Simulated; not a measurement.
# Y₂CF₂: zone-centre modes as displacements

A single layer of Y₂CF₂ with a hexagonal cell, 5.0 Å from its lowest to its highest nuclei, a = 3.534 Å in the plane. The arrows show how the atoms move in one of the vibrations at the zone centre; half a period later all arrows turn round. Modes computed with PBEsol by linear response.

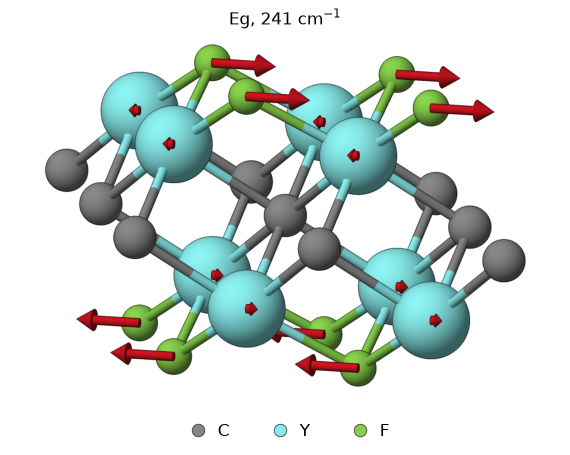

The Eg mode at 241 cm⁻¹ is twofold, so the motion can also point elsewhere; in it the C atom stays at rest and the Y atoms and the F atoms move. It is seen in Raman scattering.

Measured cost: 10 min on 8 threads of Arm Neoverse V2, shared host (DFPT phonons and Raman tensors, PBEsol, Y2CF2, 5 atoms, k-mesh 12×12×1, cutoff 420 eV).
